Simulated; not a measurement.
# Scatterers in a linear Ag chain, part 2 of 5

Aim: how strongly do single defects scatter electrons in this chain?

DFT LDA, plane waves, PAW; relaxation of a chain's period (the session's first sound run).

So far. Step 2 (Relaxation of atoms and period): The cell's length comes to 2.544 Å with no moment.

## Step 3: Bands of the perfect wire

This step: DFT LDA, plane waves, PAW; channels and complex bands of a perfect chain.

At the relaxed period the Bloch states of the perfect chain are found at each energy: those that move forward count the open channels, and those that decay describe how a disturbance dies away inside the wire itself. An energy step of 0.035 eV is under the 0.039 eV that the program asks for its thermal average at 300 K.

File input.yaml:

```yaml
crystal:
  lattice:
    - [7.5, 0.0, 0.0]
    - [0.0, 7.5, 0.0]
    - [0.0, 0.0, 2.544034677]
  atoms:
    - { symbol: Ag, position: [0.5, 0.5, 0.0] }
kpoints:
  mp_grid: { grid: [1, 1, 32] }
scf:
  occupations: { method: fermi_dirac, width: 0.05 }
hamiltonian:
  xc: lda
output:
  transmission:
    e_range: [-2, 2]
    de: 0.035
    kmesh: [1, 1]
    reduced_basis: true
    leads: [[0, 0]]
```

Run with:

```sh
dft run input.yaml --threads 4 --pin off --max-ram 8192MiB --backend cpu --events-out ev --progress --plain --runs-dir out
```

Numbers of over 12 decimals in the logs are rounded to 6 here.

Log:

```text
[...]
Crystal: 1 atoms, lattice volume = 143.102 Å³
Basis set: ecut = 420 eV, 2817 PW (Γ)
Bands: 14, of which v1, the nominal top of the filled ones, is band 10 counted from 1 (9 counted from 0)
Symmetry: 16 space group operations
[...]
k-points: 17 of 32
[...]
SCF iter   1: F=—  HF=-7456.128379 eV  |F-HF|=—  |Δ(HF+E_count)|=         —  Δρ=2.40e-3  dr2=6.98e-3  ethr=1.77e-3  ⟨swp⟩=5.3  Hψ=1214  notcnv=0
[...]
SCF iter   6: F=-7456.130395 eV  HF=-7456.130395 eV  |F-HF|=2.00e-10  |Δ(HF+E_count)|=   3.94e-9  Δρ=9.43e-7  dr2=9.52e-10  ethr=1.79e-10  ⟨swp⟩=3.1  Hψ=779  notcnv=0
SCF 1 converged in 6 iterations: F = -7456.130395 eV  dr2 = 9.52e-10
[...]
transmission: 4 of 24 steps passed
transmission: 8 of 24 steps passed
[...]
transmission: 24 of 24 steps passed
SCF converged after 6 iterations
Free energy (F): -7456.130395 eV
[...]
Internal energy: -7456.125928 eV  (E = F + TS)
E sigma→0 (E₀):  -7456.128161 eV
Entropy (-TS):   -0.004467 eV (-4.467 meV/atom)
Fermi energy:    -2.938853 eV
[...]
--- Band table (eV; the first three rows and the last of 17) ---
  k-point 0: bands = [... 6 lower, -5.7035, -4.5959, -4.5959, -4.1162, 0.4075, 0.4075, 2.1418, 3.2732]
  k-point 1: bands = [... 6 lower, -5.6996, -4.6253, -4.6253, -4.0997, 0.4452, 0.4452, 2.1634, 3.2949]
  k-point 2: bands = [... 6 lower, -5.6880, -4.7101, -4.7101, -4.0498, 0.5557, 0.5557, 2.2283, 3.3601]
  k-point 16: bands = [... 6 lower, -5.2851, -5.2846, -4.4017, 1.2075, 3.5214, 6.0699, 6.0699, 7.6170]
--- Transmission ---
  basis      : 497 plane waves across, 4 finite elements along
  points     : 1, standing for a mesh of 1 x 1
  filling    : by the input's occupations and mesh, since the crystals that have channels conduct as metals do. If one of these is a semiconductor, that mesh has misplaced its level
  energies   : 115 from -2.000000 to 1.990000 eV about the Fermi level, 0.035000 eV apart; the leads are filled to 0.000000 eV, and channels, transmission and decay are at -0.005000 eV
  crystal 0  : Ag1, at the sites [0, 0], period 2.5440 Å: whole cells are its period
    offset         : up to 0.0000 Å between an atom of the period and one for which it stands
    filled         : 0.3 meV under the level at which it is neutral
    channels       : 1.000000e0 a spin
    conductance    : 1.3774e14 S/m² at 300 K; may be off by some 0.0 % by where its bands' edges are placed, 0.0 % from the distance to neutral
```

Wall time 7.6 s (4 threads of Arm Neoverse V2, shared host); peak memory 0.42 GiB.

Numbers from this step:

| Quantity | Value |
| --- | --- |
| energy at zero smearing | -7456.1282 eV |
| channels at the energy nearest the Fermi level, one spin | 1 |
| conductance of the lead as this run defines it | 1.0000 G₀ |
| band gap | 0 eV |

Open channels of the lead, one spin against energy, zero at the Fermi level:

| energy (eV) | open channels of the lead, one spin |
| --- | --- |
| -2.000 | 3 |
| -1.510 | 1 |
| -0.985 | 1 |
| -0.495 | 1 |
| -0.005 | 1 |
| 0.485 | 1 |
| 1.010 | 1 |
| 1.500 | 1 |

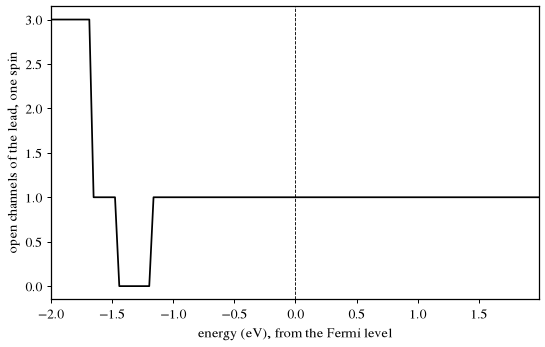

Open channels of the lead, one spin, plotted against energy.

The slowest values at each energy, most degenerate partners merged, listed up to 1.5 1/Å. Table of Im kz of the slowest decaying states by energy, zero at the Fermi level:

| energy (eV) | decay 1 (Å⁻¹) | decay 2 (Å⁻¹) | decay 3 (Å⁻¹) | decay 4 (Å⁻¹) |
| --- | --- | --- | --- | --- |
| -2.0000 | 0.553 | 0.624 | 0.624 | 1.40 |
| -1.7550 | 0.462 | 0.767 | 0.767 | 1.37 |
| -1.5100 | 0.168 | 0.349 | 0.867 | 0.867 |
| -1.2650 | 0.178 | 0.207 | 0.264 | 0.943 |
| -0.9850 | 0.322 | 0.332 | 1.01 | 1.01 |
| -0.7400 | 0.373 | 0.397 | 1.06 | 1.06 |
| -0.4950 | 0.404 | 0.459 | 1.10 | 1.10 |
| -0.2500 | 0.427 | 0.513 | 1.14 | 1.14 |
| -0.0050 | 0.444 | 0.560 | 1.17 | 1.17 |
| 0.2400 | 0.456 | 0.602 | 1.16 | 1.20 |
| 0.4850 | 0.462 | 0.639 | 1.13 | 1.19 |
| 0.7650 | 0.465 | 0.676 | 1.09 | 1.17 |
| 1.0100 | 0.462 | 0.705 | 1.06 | 1.15 |
| 1.2550 | 0.455 | 0.731 | 1.03 | 1.13 |
| 1.5000 | 0.444 | 0.754 | 0.996 | 1.11 |
| 1.7450 | 0.427 | 0.775 | 0.961 | 1.09 |

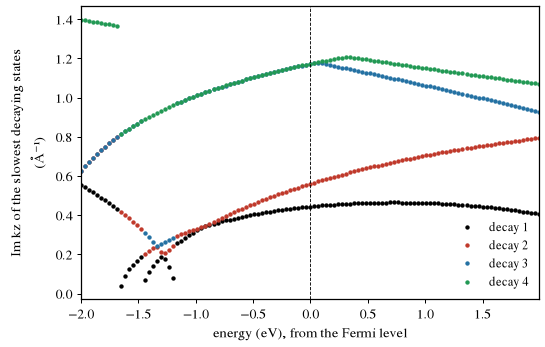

Im kz of the slowest decaying states, plotted against energy.

By hand: the program gives 1.3774 × 10^14 S/m² over the cell's cross-section of 56.25 Å² = 5.625 × 10^-19 m², so one cell conducts 7.748 × 10^-5 S. Divided by G0 = 2e²/h = 7.748 × 10^-5 S this is 1.000 G0, a resistance of 12.9 kΩ.

At the computed energy nearest the Fermi level there are 1 channel a spin, and the thermal average gives 1.000 G₀.

## Step 4: Relaxing the junction, 13 atoms, spin none

This step: DFT LDA, plane waves, PAW; relaxation of a junction in a chain, ends held.

System of this step: linear Ag chain, S placed at the side, bridge site. The cell holds 13 atoms: 12 Ag and 1 S. Its edges and angles: a = 7.500 Å, b = 7.500 Å, c = 30.528 Å, α = 90.0°, β = 90.0°, γ = 90.0°. Regions: held atoms, 7 atoms (7 Ag); free atoms, 6 atoms (5 Ag and 1 S). Vacuum lies along a and b. The structure's axis is c.

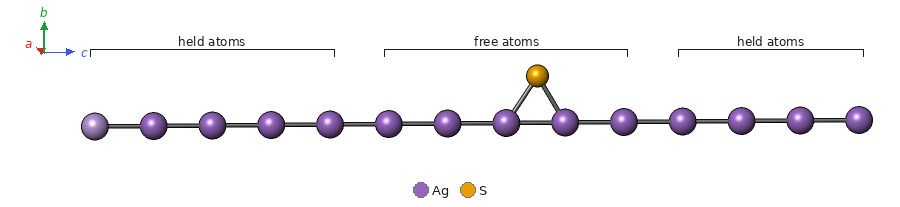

The cell of this step (silver purple, sulfur orange). Some periodic images of atoms are drawn too.

6 atoms at the defect are free to relax, while 7 stay where the perfect chain has them, so that the ends still repeat as a lead.

File input.yaml:

```yaml
crystal:
  lattice:
    - [7.5, 0.0, 0.0]
    - [0.0, 7.5, 0.0]
    - [0.0, 0.0, 30.5284161237]
  atoms:
    - { symbol: Ag, position: [0.5, 0.5, 0.0] }
    - { symbol: Ag, position: [0.5, 0.5, 0.083333333] }
    - { symbol: Ag, position: [0.5, 0.5, 0.166666667] }
    - { symbol: Ag, position: [0.5, 0.5, 0.25] }
    - { symbol: Ag, position: [0.5, 0.5, 0.333333333] }
    - { symbol: Ag, position: [0.5, 0.5, 0.416666667] }
    - { symbol: Ag, position: [0.5, 0.5, 0.5] }
    - { symbol: Ag, position: [0.5, 0.5, 0.583333333] }
    - { symbol: Ag, position: [0.5, 0.5, 0.666666667] }
    - { symbol: Ag, position: [0.5, 0.5, 0.75] }
    - { symbol: Ag, position: [0.5, 0.5, 0.833333333] }
    - { symbol: Ag, position: [0.5, 0.5, 0.916666667] }
    - { symbol: S, position: [0.5, 0.768731101, 0.544171961] }
kpoints:
  mp_grid: { grid: [1, 1, 2] }
scf:
  occupations: { method: fermi_dirac, width: 0.05 }
hamiltonian:
  xc: lda
relax:
  constraints: [{ sites: [0, 1, 2, 3, 9, 10, 11] }]
  f_tol: 0.03
  max_steps: 40
```

Log:

```text
[...]
Crystal: 13 atoms, lattice volume = 1717.223 Å³
Basis set: ecut = 420 eV, 33703 PW (Γ)
Bands: 141, of which v1, the nominal top of the filled ones, is band 117 counted from 1 (116 counted from 0)
Symmetry: 2 space group operations
[...]
k-points: 2
[...]
SCF iter   1: F=—  HF=-90342.863409 eV  |F-HF|=—  |Δ(HF+E_count)|=         —  Δρ=3.36e-3  dr2=2.88e-1  ethr=1.77e-3  ⟨swp⟩=7.5  Hψ=1154  notcnv=0  defer=12
[...]
SCF iter   7: F=-90342.834907 eV  HF=-90342.834908 eV  |F-HF|=1.57e-6  |Δ(HF+E_count)|=   3.52e-6  Δρ=9.25e-6  dr2=3.51e-6  ethr=9.62e-9  ⟨swp⟩=4.0  Hψ=890  notcnv=0
SCF 1 converged in 7 iterations: F = -90342.834907 eV  dr2 = 3.51e-6
[...]
relax step   1: F+E_penalty+E_count = -90342.83490666 eV  Δ(F+E_penalty+E_count) = +0.000e0 eV  max|allowed force component| = 1.736e0 eV/Å  Δτ_max = 0.0000 Å  (7 SCF iters, dr2 threshold 2.25e-5 eV, accepted)
[...]
SCF iter   6: F=-90343.069736 eV  HF=-90343.069746 eV  |F-HF|=9.56e-6  |Δ(HF+E_count)|=   5.11e-7  Δρ=1.90e-5  dr2=1.44e-5  ethr=2.99e-8  ⟨swp⟩=4.0  Hψ=895  notcnv=0
SCF 2 converged in 6 iterations: F = -90343.069736 eV  dr2 = 1.44e-5
relax step   2: F+E_penalty+E_count = -90343.06973650 eV  Δ(F+E_penalty+E_count) = -2.348e-1 eV  max|allowed force component| = 6.094e-1 eV/Å  Δτ_max = 0.1780 Å  (6 SCF iters, dr2 threshold 1.00e-4 eV, accepted)
SCF iter   1: F=—  HF=-90343.224012 eV  |F-HF|=—  |Δ(HF+E_count)|=         —  Δρ=2.35e-3  dr2=1.15e-1  ethr=5.00e-4  ⟨swp⟩=5.0  Hψ=718  notcnv=0  defer=26
[...]
SCF iter   6: F=-90343.193395 eV  HF=-90343.193408 eV  |F-HF|=1.33e-5  |Δ(HF+E_count)|=   5.23e-6  Δρ=1.73e-5  dr2=1.56e-5  ethr=9.92e-9  ⟨swp⟩=4.0  Hψ=896  notcnv=0
SCF 3 converged in 6 iterations: F = -90343.193395 eV  dr2 = 1.56e-5
[...]
relax step   3: F+E_penalty+E_count = -90343.19339510 eV  Δ(F+E_penalty+E_count) = -1.237e-1 eV  max|allowed force component| = 2.321e-1 eV/Å  Δτ_max = 0.1952 Å  (6 SCF iters, dr2 threshold 2.32e-5 eV, accepted)
[... from here on, the SCF cycles and remarks between the steps are left out ...]
relax step   4: F+E_penalty+E_count = -90343.31451664 eV  Δ(F+E_penalty+E_count) = -1.211e-1 eV  max|allowed force component| = 2.793e-1 eV/Å  Δτ_max = 0.1959 Å  (7 SCF iters, dr2 threshold 6.64e-6 eV, accepted)
relax step   5: F+E_penalty+E_count = -90343.38263142 eV  Δ(F+E_penalty+E_count) = -6.811e-2 eV  max|allowed force component| = 2.018e-1 eV/Å  Δτ_max = 0.1949 Å  (6 SCF iters, dr2 threshold 1.13e-5 eV, accepted)
relax step   6: F+E_penalty+E_count = -90343.40454483 eV  Δ(F+E_penalty+E_count) = -2.191e-2 eV  max|allowed force component| = 5.627e-2 eV/Å  Δτ_max = 0.1644 Å  (6 SCF iters, dr2 threshold 2.13e-5 eV, accepted)
relax step   7: F+E_penalty+E_count = -90343.40717765 eV  Δ(F+E_penalty+E_count) = -2.633e-3 eV  max|allowed force component| = 1.494e-2 eV/Å  Δτ_max = 0.1009 Å  (7 SCF iters, accepted)
relax step   8: F+E_penalty+E_count = -90343.40778886 eV  Δ(F+E_penalty+E_count) = -6.112e-4 eV  max|allowed force component| = 1.906e-2 eV/Å  Δτ_max = 0.0511 Å  (7 SCF iters, accepted)
relax step   9: F+E_penalty+E_count = -90343.40874623 eV  Δ(F+E_penalty+E_count) = -9.574e-4 eV  max|allowed force component| = 7.835e-2 eV/Å  Δτ_max = 0.1664 Å  (9 SCF iters, accepted)
relax step  10: F+E_penalty+E_count = -90343.40996738 eV  Δ(F+E_penalty+E_count) = -1.221e-3 eV  max|allowed force component| = 5.573e-2 eV/Å  Δτ_max = 0.0531 Å  (5 SCF iters, dr2 threshold 6.14e-6 eV, accepted)
relax step  11: F+E_penalty+E_count = -90343.41187994 eV  Δ(F+E_penalty+E_count) = -1.913e-3 eV  max|allowed force component| = 5.328e-2 eV/Å  Δτ_max = 0.0967 Å  (6 SCF iters, dr2 threshold 1.57e-6 eV, accepted)
relax step  12: F+E_penalty+E_count = -90343.41320162 eV  Δ(F+E_penalty+E_count) = -1.322e-3 eV  max|allowed force component| = 2.257e-1 eV/Å  Δτ_max = 0.1961 Å  (8 SCF iters, dr2 threshold 1.44e-6 eV, accepted)
relax step  13: F+E_penalty+E_count = -90343.41721331 eV  Δ(F+E_penalty+E_count) = -4.012e-3 eV  max|allowed force component| = 1.618e-1 eV/Å  Δτ_max = 0.0630 Å  (4 SCF iters, dr2 threshold 4.66e-5 eV, accepted)
relax step  14: F+E_penalty+E_count = -90343.42941382 eV  Δ(F+E_penalty+E_count) = -1.220e-2 eV  max|allowed force component| = 3.354e-1 eV/Å  Δτ_max = 0.1667 Å  (6 SCF iters, dr2 threshold 1.35e-5 eV, accepted)
relax step  15: F+E_penalty+E_count = -90343.48863967 eV  Δ(F+E_penalty+E_count) = -5.923e-2 eV  max|allowed force component| = 3.309e-1 eV/Å  Δτ_max = 0.1948 Å  (7 SCF iters, dr2 threshold 5.78e-5 eV, accepted)
relax step  16: F+E_penalty+E_count = -90343.61527572 eV  Δ(F+E_penalty+E_count) = -1.266e-1 eV  max|allowed force component| = 4.705e-1 eV/Å  Δτ_max = 0.1948 Å  (7 SCF iters, dr2 threshold 1.00e-4 eV, accepted)
relax step  17: F+E_penalty+E_count = -90343.78253693 eV  Δ(F+E_penalty+E_count) = -1.673e-1 eV  max|allowed force component| = 2.813e-1 eV/Å  Δτ_max = 0.1991 Å  (7 SCF iters, dr2 threshold 1.00e-4 eV, accepted)
relax step  18: F+E_penalty+E_count = -90343.79945431 eV  Δ(F+E_penalty+E_count) = -1.692e-2 eV  max|allowed force component| = 7.651e-1 eV/Å  Δτ_max = 0.1948 Å  (7 SCF iters, dr2 threshold 2.83e-5 eV, accepted)
relax step  19: F+E_penalty+E_count = -90343.86055593 eV  Δ(F+E_penalty+E_count) = -6.110e-2 eV  max|allowed force component| = 8.599e-2 eV/Å  Δτ_max = 0.1949 Å  (6 SCF iters, dr2 threshold 1.00e-4 eV, accepted)
relax step  20: F+E_penalty+E_count = -90343.86511301 eV  Δ(F+E_penalty+E_count) = -4.557e-3 eV  max|allowed force component| = 3.609e-2 eV/Å  Δτ_max = 0.1439 Å  (8 SCF iters, accepted)
relax step  21: F+E_penalty+E_count = -90343.86684664 eV  Δ(F+E_penalty+E_count) = -1.734e-3 eV  max|allowed force component| = 3.195e-2 eV/Å  Δτ_max = 0.0866 Å  (7 SCF iters, accepted)
SCF iter   1: F=—  HF=-90343.871391 eV  |F-HF|=—  |Δ(HF+E_count)|=         —  Δρ=9.13e-4  dr2=1.08e-2  ethr=5.03e-5  ⟨swp⟩=4.5  Hψ=775  notcnv=0  defer=26
[...]
SCF iter   7: F=-90343.867441 eV  HF=-90343.867441 eV  |F-HF|=6.77e-9  |Δ(HF+E_count)|=   1.10e-8  Δρ=1.48e-6  dr2=5.40e-8  ethr=4.27e-11  ⟨swp⟩=4.0  Hψ=894  notcnv=0
SCF 22 converged in 7 iterations: F = -90343.867441 eV  dr2 = 5.40e-8
relax step  22: F+E_penalty+E_count = -90343.86744077 eV  Δ(F+E_penalty+E_count) = -5.941e-4 eV  max|allowed force component| = 1.480e-2 eV/Å  Δτ_max = 0.0757 Å  (7 SCF iters, accepted)
SCF converged after 7 iterations
Free energy (F): -90343.867441 eV
[...]
Internal energy: -90343.832814 eV  (E = F + TS)
E sigma→0 (E₀):  -90343.850127 eV
Entropy (-TS):   -0.034627 eV (-2.664 meV/atom)
Fermi energy:    -2.738604 eV
[...]
--- Forces (eV/Å), atoms counted from 1 ---
  atom   1  Ag     0.00000000    -0.00018746     0.00043182
  atom   2  Ag    -0.00000000     0.00004820    -0.00337077
  atom   3  Ag     0.00000000     0.00127151     0.02172201
  atom   4  Ag     0.00000000    -0.00184845     0.55366228
  atom   5  Ag     0.00000000     0.00074940     0.00621305
  atom   6  Ag    -0.00000000    -0.00180727    -0.00274499
  atom   7  Ag    -0.00000000    -0.01107767    -0.00648462
  atom   8  Ag     0.00000000     0.00307027     0.01480356
  atom   9  Ag     0.00000000    -0.00313895     0.00383342
  atom  10  Ag    -0.00000000    -0.00452574    -0.56403567
  atom  11  Ag    -0.00000000     0.00508821    -0.02104494
  atom  12  Ag     0.00000000    -0.00003645     0.00241817
  atom  13  S     -0.00000000     0.01244036    -0.00541003
  max |Σ_I F_I| component: 4.59e-5 eV/Å
--- Relaxed structure (22 steps of the walk, 22 accepted, 0 SCFs on fresh bases) ---
  F+E_penalty+E_count = -90343.86744077 eV   max|allowed force component| = 1.480e-2 eV/Å
  atoms:
    - { symbol: Ag, position: [0.5, 0.5, 0.0] }
    - { symbol: Ag, position: [0.5, 0.5, 0.083333] }
    - { symbol: Ag, position: [0.5, 0.5, 0.166667] }
    - { symbol: Ag, position: [0.5, 0.5, 0.250000] }
    - { symbol: Ag, position: [0.5, 0.504622, 0.337709] }
    - { symbol: Ag, position: [0.5, 0.511510, 0.425397] }
    - { symbol: Ag, position: [0.5, 0.303864, 0.500037] }
    - { symbol: Ag, position: [0.5, 0.511637, 0.574580] }
    - { symbol: Ag, position: [0.5, 0.514996, 0.662272] }
    - { symbol: Ag, position: [0.5, 0.5, 0.750000] }
    - { symbol: Ag, position: [0.5, 0.5, 0.833333] }
    - { symbol: Ag, position: [0.5, 0.5, 0.916667] }
    - { symbol: S, position: [0.5, 0.606607, 0.500028] }
```

Run time: 2.1 min. Hardware: 4 threads; peak memory 2.2 GiB.

Relaxation path:

| step | energy less that of the first step (eV) | largest force component (eV/Å) |
| --- | --- | --- |
| 1 | 0.0000 | 1.7363 |
| 2 | -0.2348 | 0.6094 |
| 3 | -0.3585 | 0.2321 |
| 4 | -0.4796 | 0.2793 |
| 5 | -0.5477 | 0.2018 |
| 6 | -0.5696 | 0.0563 |
| 7 | -0.5723 | 0.0149 |
| 8 | -0.5729 | 0.0191 |
| 9 | -0.5738 | 0.0784 |
| 10 | -0.5751 | 0.0557 |
| 11 | -0.5770 | 0.0533 |
| 12 | -0.5783 | 0.2257 |
| 13 | -0.5823 | 0.1618 |
| 14 | -0.5945 | 0.3354 |
| 15 | -0.6537 | 0.3309 |
| 16 | -0.7804 | 0.4705 |
| 17 | -0.9476 | 0.2813 |
| 18 | -0.9645 | 0.7651 |
| 19 | -1.0256 | 0.0860 |
| 20 | -1.0302 | 0.0361 |
| 21 | -1.0319 | 0.0320 |
| 22 | -1.0325 | 0.0148 |

The run keeps the 2 symmetry operations that it works with, so distortions that break them were not tested.

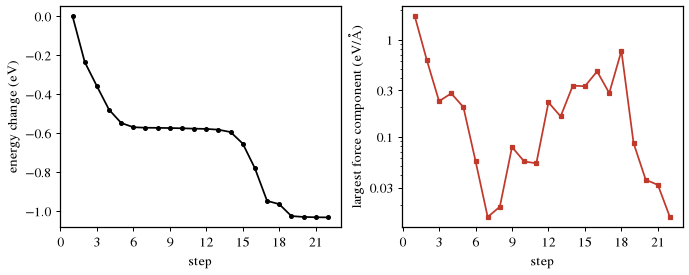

Energy and largest force along the relaxation.

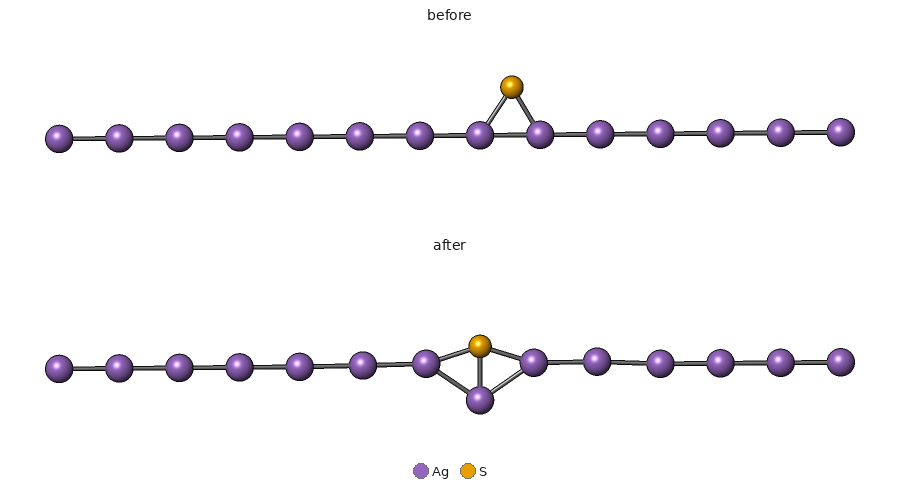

Before and after, at one scale.

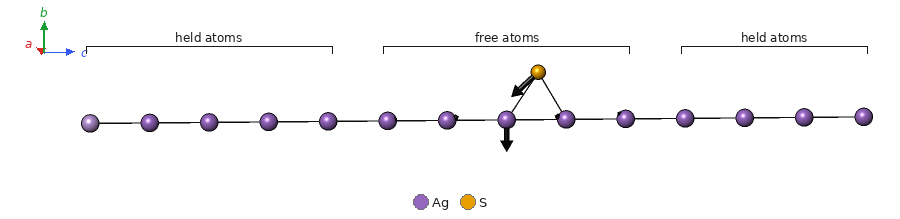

Displacements in the relaxation, scaled; the longest in the cell stands for 1.82 Å. Some periodic images of atoms are drawn too.

The atoms that moved most (Å):

| atom | dx | dy | dz | length |
| --- | --- | --- | --- | --- |
| S13 | 0.000 | -1.216 | -1.348 | 1.815 |
| Ag7 | 0.000 | -1.471 | 0.001 | 1.471 |
| Ag8 | 0.000 | 0.087 | -0.267 | 0.281 |
| Ag6 | 0.000 | 0.086 | 0.267 | 0.280 |
| Ag9 | 0.000 | 0.112 | -0.134 | 0.175 |
| Ag5 | 0.000 | 0.035 | 0.134 | 0.138 |

This step gave:

- energy at zero smearing: -90343.8501 eV

The largest force component on a free atom ends at 0.015 eV/Å, under the limit of 0.03. S ends nearest to Ag at 2.27 Å, Ag at 2.38 Å and Ag at 2.39 Å. 1 atom of the wire itself, hydrogen apart, moved by over 0.45 Å, up to 1.47 Å.

[end of part 2 of 5]

[Logs are printed without paths, hosts, clocks, repeated set-up lines and the standing remarks that a program may print on its own settings, such as how far it seeks lower states.]

[Hosts, paths, dates, database ids (printed as entryN), source tags and the programs' standing remarks are cut or masked in the printed files.]
